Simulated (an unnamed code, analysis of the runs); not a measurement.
# Scatterers in a linear As chain, part 3 of 5

Which defect blocks the current most, and in which spin?

unnamed code; DFT PBE, plane waves, PAW; relaxation of a chain's period (the session's first sound run).

So far. Step 3 (Bands of the perfect wire): At the computed energy nearest the Fermi level there are 3 channels a spin, and the thermal average gives 3.00 G₀. Step 4 (Relaxing the junction, 14 atoms): The largest force component on a free atom ends at 0.007 eV/Å, under the limit of 0.03. The first Cs ends nearest to As at 3.42 Å and As at 3.46 Å.

## Step 5: The open system, 14 atoms

This step: DFT PBE, plane waves, PAW; transmission of a junction in a chain (unnamed code).

The cell is now read as a scatterer between two semi-infinite leads, named by two sites one period apart. The scattering states in its self-consistent potential are matched to the leads' states at each energy. One point across is taken, as for a wire in vacuum.

input.yaml

```yaml
crystal:
  lattice:
    - [7.5, 0.0, 0.0]
    - [0.0, 7.5, 0.0]
    - [0.0, 0.0, 37.0788665269]
  atoms:
    - { symbol: As, position: [0.5, 0.5, 1.0e-10] }
    - { symbol: As, position: [0.5, 0.5, 0.0627597901] }
    - { symbol: As, position: [0.5, 0.5, 0.1255195806] }
    - { symbol: As, position: [0.5, 0.5, 0.1882793711] }
    - { symbol: As, position: [0.5, 0.5, 0.2621161029] }
    - { symbol: As, position: [0.5, 0.5, 0.3205157842] }
    - { symbol: Cs, position: [0.5, 0.5, 0.4127065576] }
    - { symbol: As, position: [0.5, 0.5, 0.5061391173] }
    - { symbol: As, position: [0.5, 0.5, 0.5645867915] }
    - { symbol: Cs, position: [0.5, 0.5, 0.6594647684] }
    - { symbol: As, position: [0.5, 0.5, 0.7489608381] }
    - { symbol: As, position: [0.5, 0.5, 0.8117206286] }
    - { symbol: As, position: [0.5, 0.5, 0.8744804191] }
    - { symbol: As, position: [0.5, 0.5, 0.9372402096] }
kpoints:
  mp_grid: { grid: [1, 1, 4] }
scf:
  occupations: { method: fermi_dirac, width: 0.05 }
hamiltonian:
  xc: pbe
output:
  transmission:
    e_range: [-2, 2]
    de: 0.035
    kmesh: [1, 1]
    reduced_basis: true
    leads: [[13, 0]]
  dos: { projected: true, e_range: [-4, 3] }
  write_potential: true
  write_density: true
  volumetric_format: npy
  elf: true
```

Run with:

```sh
$ dft run input.yaml --threads 4 --pin off --max-ram 8192MiB --backend cpu --events-out ev --progress --plain --runs-dir out
```

Numbers of over 12 decimals in the logs are rounded to 6 here.

The log of the run:

```text
[...]
Crystal: 14 atoms, lattice volume = 2085.686 Å³
Basis set: ecut = 420 eV, 40787 PW (Γ)
Bands: 119, of which v1, the nominal top of the filled ones, is band 99 counted from 1 (98 counted from 0)
Symmetry: 8 space group operations
[...]
k-points: 3 of 4 (time reversal used)
[...]
SCF iter   1: F=—  HF=-69604.718334 eV  |F-HF|=—  |Δ(HF+E_count)|=         —  Δρ=4.97e-3  dr2=1.28e1  ethr=1.77e-3  ⟨swp⟩=7.3  Hψ=1500  notcnv=0  defer=3
[...]
SCF iter  20: F=-69603.990022 eV  HF=-69603.990022 eV  |F-HF|=7.61e-8  |Δ(HF+E_count)|=   6.53e-8  Δρ=8.50e-7  dr2=9.37e-8  ethr=5.05e-11  ⟨swp⟩=20.3  Hψ=1739  notcnv=0
the search or the solves at the SCF's close seem to have found levels that the self-consistency loop had missed (the run counts 1). By its estimate they hold under 1e-12 electrons; where the run keeps them, the occupations were computed again with them
SCF 1 converged in 20 iterations: F = -69603.990022 eV  dr2 = 9.37e-8
[...]
transmission: 46 of 276 steps passed
transmission: 92 of 276 steps passed
[...]
transmission: 276 of 276 steps passed
WARN: The output density's exchange-correlation potential varies sharply where the density is thin. Do not read a vacuum level from v_tot or v_xc, or from such a field of the output density. On a cell that repeats whose density bears no net charge and no dipole along the vacuum's axis use v_es (v_loc + v_h of the components); under efield.dipole_correction with no amplitude use v_es + v_field, which holds any externa [...]
SCF converged after 20 iterations
Free energy (F): -69603.990022 eV
[...]
Internal energy: -69603.795166 eV  (E = F + TS)
E sigma→0 (E₀):  -69603.892594 eV
Entropy (-TS):   -0.194856 eV (-13.918 meV/atom)
Fermi energy:    -1.762632 eV
[...]
--- Band table (eV) ---
  k-point 0: bands = [... 95 lower, -2.4852, -2.2977, -1.8400, -1.8400, -1.6829, -1.6829, -1.2572, -1.2572, ... 16 higher]
  k-point 1: bands = [... 95 lower, -2.4855, -2.2862, -1.8350, -1.8350, -1.6901, -1.6901, -1.2527, -1.2527, ... 16 higher]
  k-point 2: bands = [... 95 lower, -2.4858, -2.2746, -1.8296, -1.8296, -1.6978, -1.6978, -1.2483, -1.2483, ... 16 higher]
--- Transmission ---
  basis      : 497 plane waves across, 46 finite elements along
  points     : 1, standing for a mesh of 1 x 1
[...]
crystal 0  : As1, at the sites [13, 0], period 2.3271 Å, over 18.62 Å; its Hamiltonian steps by up to 44.6 meV: too much for a lead, lay more layers or, if its atoms are ordered, name the step of that order
[...]
filled         : 128.2 meV under the level at which it is neutral
    channels       : 3.000000e0 a spin
[...]
junction   : crystal 0 to crystal 0, -0.47 to 34.29 Å
    transmission   : 7.907828e-3 a spin
    error estimate : 1.791160e-8 a spin from the reduction of the transverse basis, at the most 2.614784e-5 at 0.065000 eV
    conductance    : 1.1306e13 S/m² at 300 K (1.1292e13 on every other energy)
    error estimate : 0.1 % from the energy spacing and 0.0 % from band edges of the leads and from resonances (wavevectors taken as independent; lower de), 0.3 % from the reduction of the transverse basis, 289.1 % from the steps of its leads' Hamiltonians or their offsets (lay more layers), 22.4 % from the distance to neutral
    resistance     : 8.6027e-2 Ω µm² beyond half of each lead's own
```

The job ended after 84 s (4 threads of Arm Neoverse V2, shared host; peak memory 3 GiB; 5.3 min of CPU time).

Numbers from this step:

| Quantity | Value |
| --- | --- |
| energy at zero smearing | -69603.8926 eV |
| transmission at the energy nearest the Fermi level, one spin | 0.007908 |
| step of the lead's Hamiltonian | 44.6 meV |
| conductance of the junction | 0.08208 G₀ |

The transmission, one spin by energy, zero at the Fermi level:

| energy (eV) | transmission, one spin |
| --- | --- |
| -2.000 | 0.00103 |
| -1.790 | 7.5e-4 |
| -1.615 | 6.1e-4 |
| -1.405 | 5.0e-4 |
| -1.195 | 4.4e-4 |
| -0.985 | 4.2e-4 |
| -0.810 | 4.2e-4 |
| -0.600 | 4.4e-4 |
| -0.390 | 5.2e-4 |
| -0.215 | 7.5e-4 |
| -0.005 | 0.00791 |
| 0.065 | 1.82 |
| 0.205 | 0.00570 |
| 0.415 | 0.00353 |
| 0.590 | 0.00534 |
| 0.800 | 0.328 |
| 1.010 | 0.00334 |
| 1.185 | 0.00546 |
| 1.395 | 4.8e-4 |
| 1.605 | 1.8e-4 |
| 1.815 | 2.9e-4 |

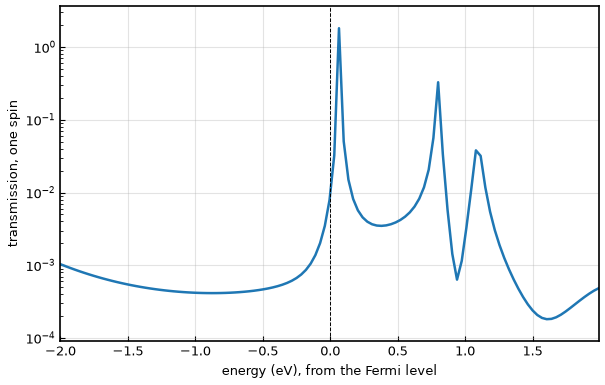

Transmission, one spin against energy.

The open channels of the lead, one spin stays at 3 for energy from -2 to 1.99 eV.

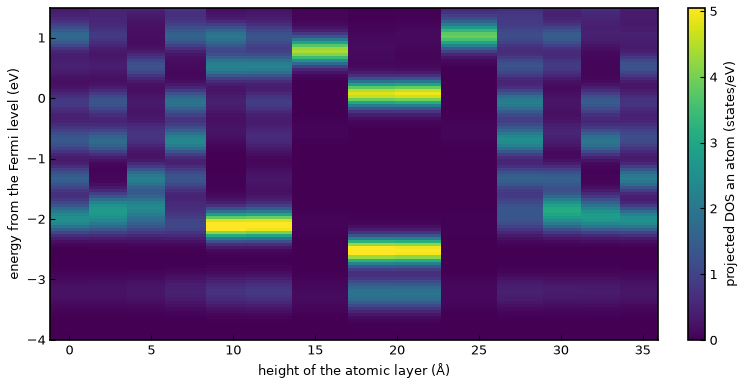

Projected DOS an atom over height of the atomic layer and energy from the Fermi level. Layers: As As As As As As Cs As As Cs As As As As (hydrogen named only where alone); broadened by a Gaussian of 0.15 eV, since few k-points sample the long cell.

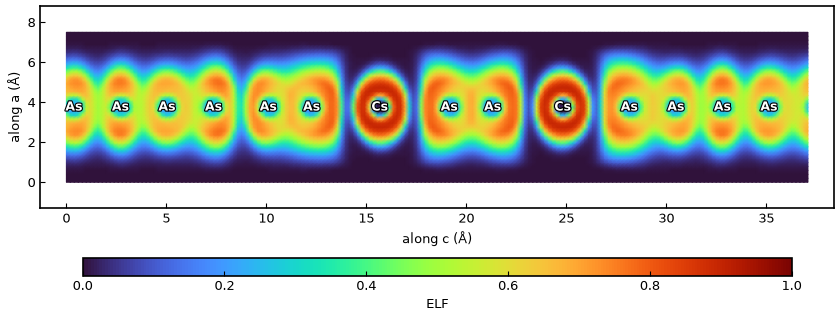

ELF in the ca plane at fractional y = 0.500, with atoms of As and Cs within 0.2 Å of it. It is the smooth field of the valence electrons, not physical close to the nuclei.

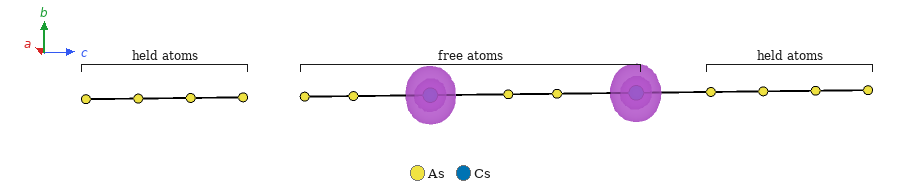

Surface of ELF = 0.82.

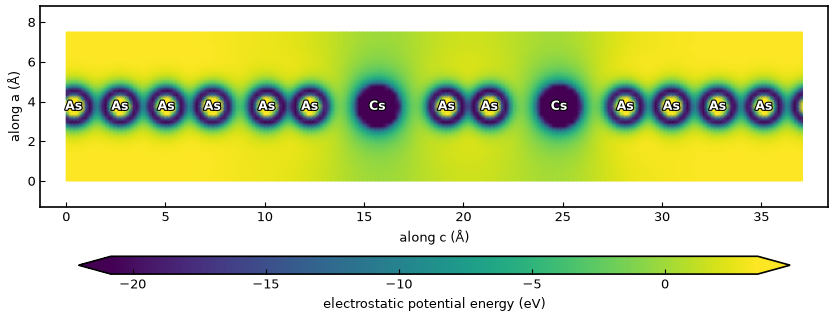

Electrostatic potential energy in the ca plane at fractional y = 0.500, with atoms of As and Cs within 0.2 Å of it. With pseudopotentials it is smooth inside the atoms' cores, unlike the true potential.

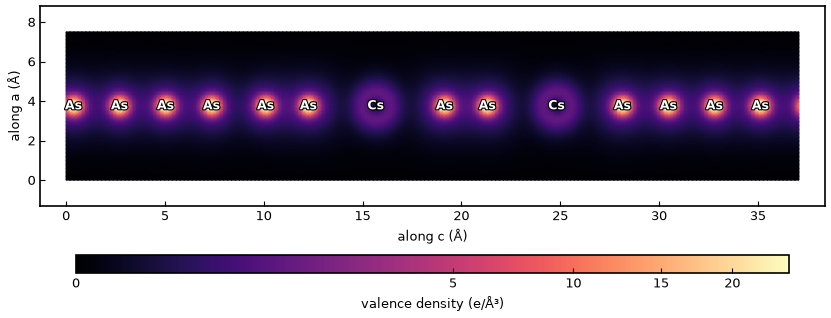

Valence density in the ca plane at fractional y = 0.500, with atoms of As and Cs within 0.2 Å of it. It is the smooth field of the valence electrons, not physical close to the nuclei. The colour scale is stretched toward low values.

By hand: the program gives 1.1306 × 10^13 S/m² over the cell's cross-section of 56.25 Å² = 5.625 × 10^-19 m², so one cell conducts 6.360 × 10^-6 S. Divided by G0 = 2e²/h = 7.748 × 10^-5 S this is 0.0821 G0, a resistance of 157 kΩ.

The conductance is 0.0821 G₀, with 3 channels a spin open in the lead; the transmission at the nearest energy alone would give 0.00791 G₀, so T(E) varies within the thermal window. The lead's Hamiltonian steps by 44.6 meV, which the program calls too much for a lead. The largest term of the program's error estimate is 289 %.

## Step 6: Transmission, 14 atoms

System of this step: linear As chain, one atom moved sideways, not relaxed. The cell holds 14 atoms: 14 As. Its edges and angles: a = 7.500 Å, b = 7.500 Å, c = 32.579 Å, α = 90.0°, β = 90.0°, γ = 90.0°. Regions: held atoms, 8 atoms (8 As); free atoms, 6 atoms (6 As). Vacuum lies along a and b. The structure's axis is c.

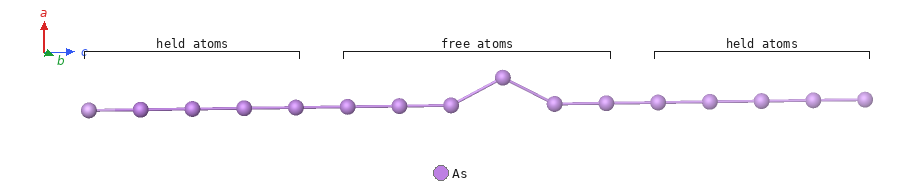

The cell of this step (arsenic purple). Some periodic images of atoms are drawn too.

The transmission is computed for this geometry in the same way.

input.yaml

```yaml
crystal:
  lattice:
    - [7.5, 0.0, 0.0]
    - [0.0, 7.5, 0.0]
    - [0.0, 0.0, 32.5788665269]
  atoms:
    - { symbol: As, position: [0.5, 0.5, 0.0] }
    - { symbol: As, position: [0.5, 0.5, 0.071428571] }
    - { symbol: As, position: [0.5, 0.5, 0.142857143] }
    - { symbol: As, position: [0.5, 0.5, 0.214285714] }
    - { symbol: As, position: [0.5, 0.5, 0.285714286] }
    - { symbol: As, position: [0.5, 0.5, 0.357142857] }
    - { symbol: As, position: [0.5, 0.5, 0.428571429] }
    - { symbol: As, position: [0.66, 0.5, 0.5] }
    - { symbol: As, position: [0.5, 0.5, 0.571428571] }
    - { symbol: As, position: [0.5, 0.5, 0.642857143] }
    - { symbol: As, position: [0.5, 0.5, 0.714285714] }
    - { symbol: As, position: [0.5, 0.5, 0.785714286] }
    - { symbol: As, position: [0.5, 0.5, 0.857142857] }
    - { symbol: As, position: [0.5, 0.5, 0.928571429] }
kpoints:
  mp_grid: { grid: [1, 1, 4] }
scf:
  occupations: { method: fermi_dirac, width: 0.05 }
hamiltonian:
  xc: pbe
output:
  transmission:
    e_range: [-2, 2]
    de: 0.035
    kmesh: [1, 1]
    reduced_basis: true
    leads: [[13, 0]]
  dos: { projected: true, e_range: [-4, 3] }
  write_potential: true
  write_density: true
  volumetric_format: npy
```

The log of the run:

```text
[...]
Crystal: 14 atoms, lattice volume = 1832.561 Å³
Basis set: ecut = 420 eV, 35789 PW (Γ)
Bands: 126, of which v1, the nominal top of the filled ones, is band 105 counted from 1 (104 counted from 0)
Symmetry: 4 space group operations
[...]
k-points: 3 of 4
[...]
SCF iter   1: F=—  HF=-67970.275638 eV  |F-HF|=—  |Δ(HF+E_count)|=         —  Δρ=1.88e-3  dr2=8.36e-1  ethr=1.77e-3  ⟨swp⟩=5.7  Hψ=1246  notcnv=0  defer=12
[...]
SCF iter   8: F=-67970.252104 eV  HF=-67970.252104 eV  |F-HF|=7.57e-9  |Δ(HF+E_count)|=   3.89e-8  Δρ=7.49e-7  dr2=1.30e-8  ethr=4.76e-11  ⟨swp⟩=11.0  Hψ=1046  notcnv=0
SCF 1 converged in 8 iterations: F = -67970.252104 eV  dr2 = 1.30e-8
[...]
transmission: 41 of 246 steps passed
transmission: 82 of 246 steps passed
[...]
transmission: 246 of 246 steps passed
[...]
SCF converged after 8 iterations
Free energy (F): -67970.252104 eV
[...]
Internal energy: -67970.154875 eV  (E = F + TS)
E sigma→0 (E₀):  -67970.203489 eV
Entropy (-TS):   -0.097229 eV (-6.945 meV/atom)
Fermi energy:    -2.684582 eV
[...]
--- Band table (eV) ---
  k-point 0: bands = [... 101 lower, -3.3552, -3.1544, -2.7528, -2.7222, -2.7208, -2.6823, -2.0960, -1.8594, ... 17 higher]
  k-point 1: bands = [... 101 lower, -3.3717, -3.1319, -2.9390, -2.8752, -2.4574, -2.4335, -2.2046, -1.9383, ... 17 higher]
  k-point 2: bands = [... 101 lower, -3.3791, -3.1724, -3.1535, -2.6326, -2.5858, -2.2538, -2.1421, -1.9102, ... 17 higher]
--- Transmission ---
  basis      : 497 plane waves across, 41 finite elements along
  points     : 1, standing for a mesh of 1 x 1
[...]
filled         : 1.1 meV under the level at which it is neutral
    channels       : 3.000000e0 a spin
[...]
junction   : crystal 0 to crystal 0, 0.47 to 30.72 Å
    transmission   : 2.569629e0 a spin
[...]
conductance    : 3.5360e14 S/m² at 300 K (3.5357e14 on every other energy)
[...]
resistance     : 4.0816e-4 Ω µm² beyond half of each lead's own
```

Elapsed: 39 s, on 4 threads; peak memory 2.7 GiB.

This step gave:

```yaml
energy_at_zero_smearing: -67970.2035 eV
transmission_at_the_energy_nearest_the_fermi_level_one_spin: 2.570
step_of_the_lead_s_hamiltonian: 7.2 meV
conductance_of_the_junction: 2.567 G₀
```

Transmission, one spin against energy, zero at the Fermi level:

| energy (eV) | transmission, one spin |
| --- | --- |
| -2.0000 | 1.09 |
| -1.7550 | 1.29 |
| -1.5100 | 1.53 |
| -1.2650 | 1.78 |
| -0.9850 | 2.08 |
| -0.7400 | 2.34 |
| -0.4950 | 2.51 |
| -0.2500 | 2.58 |
| -0.1450 | 2.59 |
| -0.0050 | 2.57 |
| 0.2400 | 2.48 |
| 0.4500 | 2.35 |
| 0.4850 | 2.33 |
| 0.7650 | 2.14 |
| 1.0100 | 1.99 |
| 1.2550 | 1.85 |
| 1.5000 | 1.72 |
| 1.7450 | 1.59 |

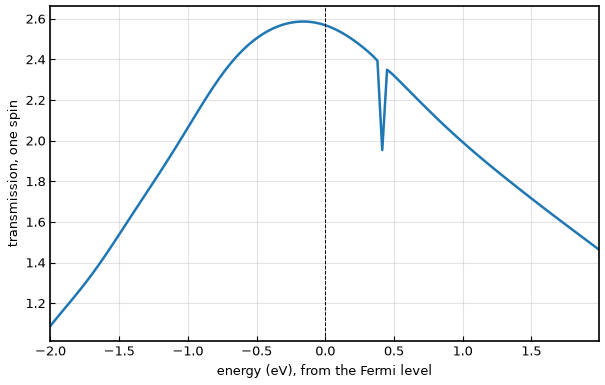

Transmission, one spin against energy.

The open channels of the lead, one spin stays at 3 for energy from -2 to 1.99 eV.

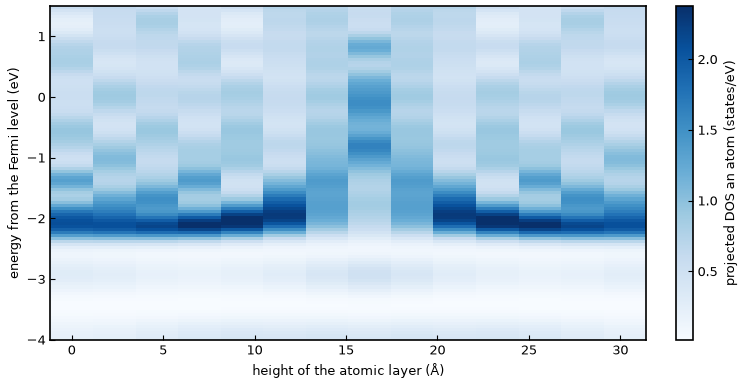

Projected DOS an atom over height of the atomic layer and energy from the Fermi level. Layers: As As As As As As As As As As As As As As (hydrogen named only where alone); broadened by a Gaussian of 0.15 eV, since few k-points sample the long cell.

The conductance is 2.57 G₀, with 3 channels a spin open in the lead. The lead's Hamiltonian steps by 7.2 meV, which the program lets pass, though it counts in the error estimate.

## Step 7: Conductance and thermopower from T(E), 14 atoms

This step: Landauer integrals over the computed T(E), interpolated linearly between its energies (analysis of the runs above).

Conductance and thermopower are moments of T(E) over the thermal window; sliding the window along E stands for a gate that leaves T(E) rigid.

Numbers from this step:

| Quantity | Value |
| --- | --- |
| conductance at 300 K, interpolated from T(E) | 2.567 G₀ |
| thermopower at 300 K | 0.6385 μV/K |
| Lorenz number over L0 | 0.9975 |

T(E) held rigid; rough near sharp steps of T(E). The conductance at 300 K by shift of the leads' level:

| shift of the leads' level (eV) | conductance at 300 K (G₀) |
| --- | --- |
| -1.6 | 1.44 |
| -1.4 | 1.64 |
| -1.2 | 1.85 |
| -1.0 | 2.06 |
| -0.8 | 2.28 |
| -0.6 | 2.44 |
| -0.4 | 2.54 |
| -0.2 | 2.58 |
| 0.0 | 2.57 |
| 0.2 | 2.50 |
| 0.4 | 2.26 |
| 0.6 | 2.25 |
| 0.8 | 2.12 |
| 1.0 | 1.99 |
| 1.2 | 1.88 |
| 1.4 | 1.77 |
| 1.6 | 1.66 |

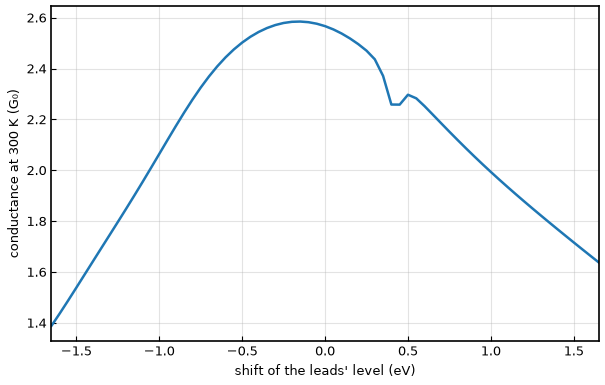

Conductance at 300 K, plotted against shift of the leads' level.

T(E) held rigid; rough near sharp steps of T(E). The thermopower at 300 K by shift of the leads' level:

| shift of the leads' level (eV) | thermopower at 300 K (μV/K) |
| --- | --- |
| -1.50 | -4.90 |
| -1.25 | -4.22 |
| -1.00 | -3.91 |
| -0.75 | -2.88 |
| -0.50 | -1.46 |
| -0.25 | -0.362 |
| 0.00 | 0.639 |
| 0.25 | 1.79 |
| 0.50 | -0.457 |
| 0.75 | 2.26 |
| 1.00 | 2.20 |
| 1.25 | 2.18 |
| 1.50 | 2.25 |

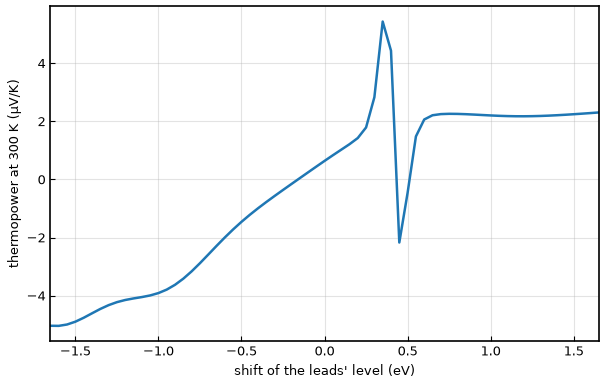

Thermopower at 300 K, plotted against shift of the leads' level.

The two levels move by half the bias each and T(E) is held rigid. Table of current from the zero-bias T(E) by bias:

| bias (V) | current from the zero-bias T(E) (μA) |
| --- | --- |
| 0.000 | 0 |
| 0.100 | 19.9 |
| 0.200 | 39.7 |
| 0.300 | 59.5 |
| 0.400 | 79.3 |
| 0.500 | 98.9 |
| 0.600 | 118 |
| 0.700 | 138 |
| 0.800 | 157 |
| 0.900 | 175 |
| 1.000 | 194 |
| 1.100 | 212 |
| 1.200 | 230 |
| 1.300 | 249 |
| 1.400 | 266 |
| 1.500 | 284 |
| 1.600 | 301 |
| 1.700 | 318 |
| 1.800 | 334 |
| 1.900 | 351 |
| 2.000 | 366 |

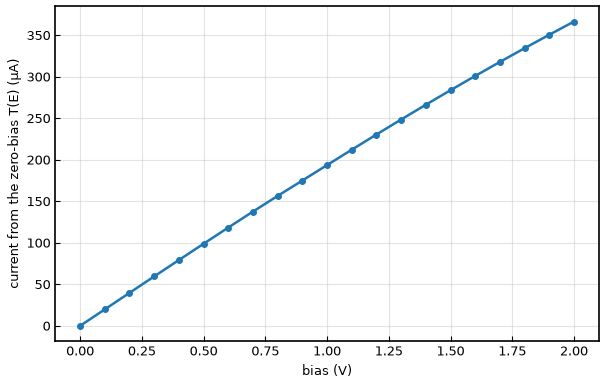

Current from the zero-bias T(E) against bias.

By hand, Mott's formula: S = −(π²k²T/3e) d ln T/dE, and π²k²T/3e = 7.33 μV/K × eV at 300 K. The computed T is 2.58 at -0.075 eV and 2.55 at +0.065 eV, so d ln T/dE ≈ -0.0848 per eV and S ≈ 0.622 μV/K, against 0.639 from the integrals.

The thermopower is 0.639 μV/K. The Lorenz ratio is 1.00, where the Wiedemann-Franz law gives 1. Moving the level by up to 0.1 eV either way gives 0.24 to 1.0 μV/K.

(Part 3 of 5 ends here.)

[Logs are printed without paths, hosts, clocks, repeated set-up lines and the standing remarks that a program may print on its own settings, such as how far it seeks lower states.]

[Hosts, paths, dates, database ids (printed as entryN), source tags and the programs' standing remarks are cut or masked in the printed files.]
